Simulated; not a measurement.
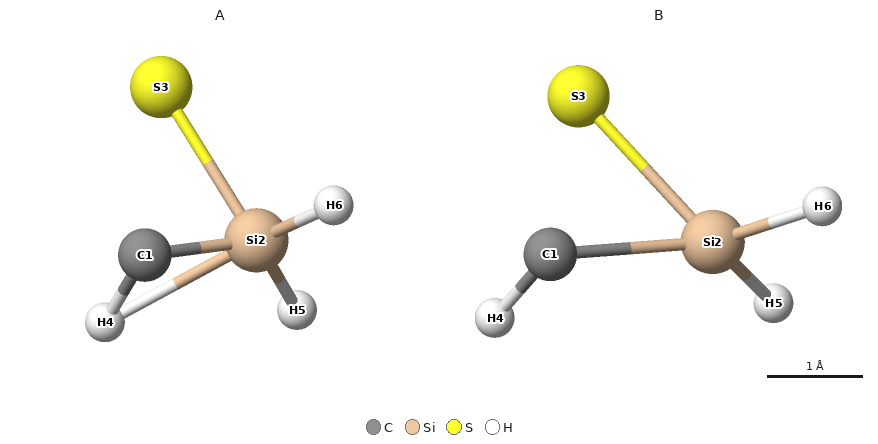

Two geometries of CH₃SSi (charge −1), drawn at one scale. One is the start of a relaxation, the other its converged end. Style: ball-and-stick. Shown at a tilt.

Computed with an electronic-structure code, RKS PBE-D4/def2-SVPD. (force threshold 0.03 eV/Å; at most 250 steps)

Which one is relaxed?

Answer. Structure B is the relaxed one. It is one of the separated reactants of a reaction. Over 7 geometry steps the energy falls by 6.732 eV. The largest force component goes from 25 to 0.023 eV/Å. The largest move after the best rigid fit is that of H6, 0.53 Å. Largest moves by element: H 0.53 Å, C 0.35 Å, S 0.25 Å, Si 0.18 Å. Some distances before and after: Si2–H4 1.813 → 2.430 Å, C1–Si2 1.369 → 1.845 Å, Si2–H6 1.335 → 1.516 Å, Si2–S3 1.963 → 2.137 Å. Bond angles that change, for instance: H5–Si2–H6 125.6° → 105.5°, C1–Si2–H6 100.4° → 120.1°, C1–Si2–S3 77.5° → 61.3°.

The run behind this (6 atoms in its input) took 14 s on 2 threads of Arm Neoverse V1. The command was `dft run in.yaml --threads 2 --pin off --events-out ev --progress --plain --max-ram 4352MiB`. The host was shared, and the program was a development build.
